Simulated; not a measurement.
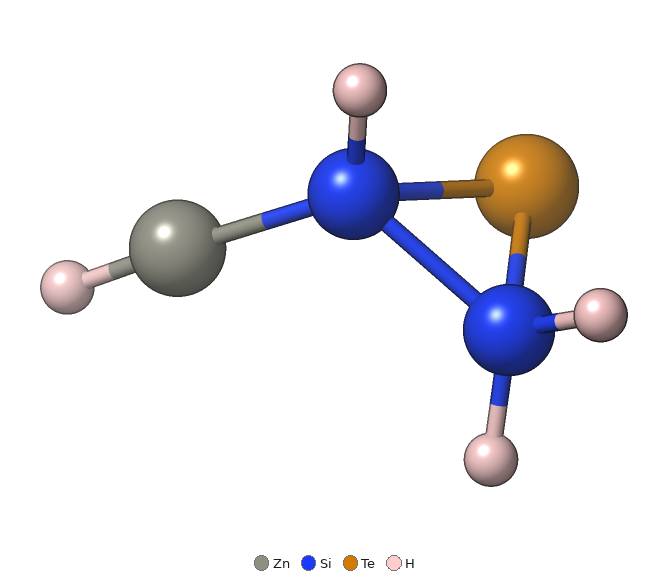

The structure as it stands in the input.

The calculation was set up as follows.

```yaml
crystal:
  periodic: [false, false, false]
  atoms:
    - {symbol: Zn, position_ang: [-1.652526, 1.747163, -0.477886]}
    - {symbol: Si, position_ang: [0.453923, 0.782286, -0.094178]}
    - {symbol: Si, position_ang: [0.596314, -1.373366, 0.646567]}
    - {symbol: Te, position_ang: [0.733506, -1.085451, -1.818422]}
    - {symbol: H, position_ang: [-3.068552, 2.292447, -0.787395]}
    - {symbol: H, position_ang: [1.708596, 1.568370, 0.070405]}
    - {symbol: H, position_ang: [1.834088, -1.853267, 1.306107]}
    - {symbol: H, position_ang: [-0.605350, -2.078184, 1.154813]}
basis:
  gaussian: {orbitals: def2-SVP}
magnetization: {spin_polarized: true, initial_magnetization: 0}
hamiltonian: {xc: {name: revPBE}, dispersion: d4}
md: {timestep: 0.5 fs, n_steps: 20, ensemble: nvt_langevin, temperature: 300, initial_velocities: maxwell_boltzmann, friction: 0.01, seed: 659}
```

It was started with:

```sh
dft run in.yaml --threads 4 --pin off --events-out ev --progress --plain --max-ram 10444MiB
```

What the program printed (its end):

```
mean field -71516.26749204 eV, -2628.1743548655 hartree, gradient 8.7e-6 eV, S^2 0.000000; 1 other end points of the search recorded, 0 dependent functions left out
the calculation of the forces begins
reference -71516.26755139 eV, -2628.1743570463 hartree; 43, 43 occupied and 70, 70 virtual orbitals, 1302 factors
md step    20: t =    10.00 fs  T =   156.1 K  F+E_penalty+E_count = -71516.88425798 eV  E_kin = 0.161413 eV  (30 SCF iters, 3 dispersion substeps)
Total energy: -71516.88431733 eV, -2628.1970227765 hartree
Atom 0 at    -1.673959     1.764513    -0.465856 Å, force    -0.452167    -0.107968    -0.188619 eV/Å
Atom 1 at     0.406982     0.783576    -0.110304 Å, force     0.693589     0.725347     0.342667 eV/Å
Atom 2 at     0.648835    -1.401338     0.610746 Å, force    -0.597258    -0.432601     1.215523 eV/Å
Atom 3 at     0.744142    -1.082409    -1.814008 Å, force     0.147319    -0.235381    -1.013393 eV/Å
Atom 4 at    -3.136247     2.173255    -0.878356 Å, force     0.109932     0.089690     0.093171 eV/Å
Atom 5 at     1.643803     1.724203    -0.044971 Å, force    -0.410513    -0.505358     0.053968 eV/Å
Atom 6 at     1.854471    -1.852595     1.410812 Å, force    -0.069944     0.087845    -0.246162 eV/Å
Atom 7 at    -0.607562    -2.146168     1.140947 Å, force     0.579042     0.378426    -0.257155 eV/Å
Dipole moment:    -0.067927     0.207619     0.191528 e Å
```

The calculation finished and met its thresholds.

The run behind this (8 atoms in its input) took 31 s of wall time on 4 threads of AMD EPYC 9R14. The host was shared, and the program was a development build.
